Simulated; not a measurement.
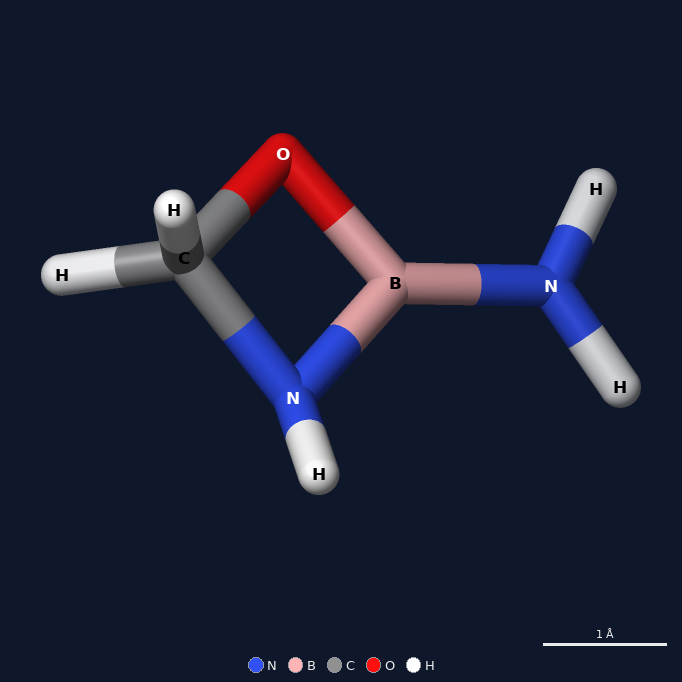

The structure as it stands in the input.

Input file:

```yaml
crystal:
  periodic: [false, false, false]
  atoms:
    - {symbol: N, position_ang: [-1.649202, 0.413288, -0.796343]}
    - {symbol: B, position_ang: [-0.422009, 0.200796, -0.161664]}
    - {symbol: N, position_ang: [0.209643, -0.884679, 0.543690]}
    - {symbol: C, position_ang: [1.363662, 0.001378, 0.579574]}
    - {symbol: O, position_ang: [0.647303, 1.093069, -0.012677]}
    - {symbol: H, position_ang: [-1.887199, 1.297270, -1.207795]}
    - {symbol: H, position_ang: [-2.389387, -0.262884, -0.799308]}
    - {symbol: H, position_ang: [0.292445, -1.859642, 0.318019]}
    - {symbol: H, position_ang: [1.709874, 0.258580, 1.586244]}
    - {symbol: H, position_ang: [2.207970, -0.308376, -0.046740]}
basis:
  gaussian: {orbitals: "6-31G*"}
hamiltonian: {xc: {name: revPBE}}
md: {timestep: 0.5 fs, n_steps: 30, ensemble: nve, temperature: 1500, initial_velocities: maxwell_boltzmann, seed: 81}
```

Command:

```sh
dft run in.yaml --threads 2 --pin off --events-out ev --progress --plain --max-ram 4352MiB
```

Output (its end):

```
mean field -6820.75657060 eV, -250.6581806947 hartree, gradient 1.0e-5 eV, S^2 0.000000; 1 other end points of the search recorded, 0 dependent functions left out
the calculation of the forces begins
reference -6820.75659856 eV, -250.6581817223 hartree; 19, 19 occupied and 66, 66 virtual orbitals, 1023 factors
md step    30: t =    15.00 fs  T =   754.9 K  F+E_penalty+E_count = -6820.75657060 eV  E_kin = 0.780627 eV  conserved = -6819.97594402 eV  (50 SCF iters)
Total energy: -6820.75659856 eV, -250.6581817223 hartree
Atom 0 at    -1.607657     0.386257    -0.855205 Å, force     0.540902     0.678768     0.831371 eV/Å
Atom 1 at    -0.460776     0.183586    -0.007160 Å, force    -0.228143     1.115542    -1.970895 eV/Å
Atom 2 at     0.127558    -0.968520     0.647275 Å, force     2.183762     0.857398    -0.720925 eV/Å
Atom 3 at     1.397374     0.009607     0.448470 Å, force     0.766086    -1.023801    -1.186947 eV/Å
Atom 4 at     0.647542     1.210046     0.012032 Å, force    -0.958571    -3.131707     1.255723 eV/Å
Atom 5 at    -1.773608     1.364915    -1.139893 Å, force    -0.110499    -0.786333    -0.216534 eV/Å
Atom 6 at    -2.111028    -0.347528    -1.346031 Å, force    -0.175909     0.204123     0.161801 eV/Å
Atom 7 at     0.172271    -1.948821     0.227340 Å, force     0.004108     1.628785     0.464805 eV/Å
Atom 8 at     2.013992     0.130786     1.343792 Å, force    -0.407883     0.310535     0.783003 eV/Å
Atom 9 at     2.205665    -0.303896    -0.343172 Å, force    -1.613854     0.146689     0.598598 eV/Å
Dipole moment:    -0.090134    -0.355839    -0.342536 e Å
```

The run converged.

Timing: the run behind this (10 atoms in its input) took 43 s on 2 threads of Arm Neoverse V2. The host was shared, and the program was a development build.
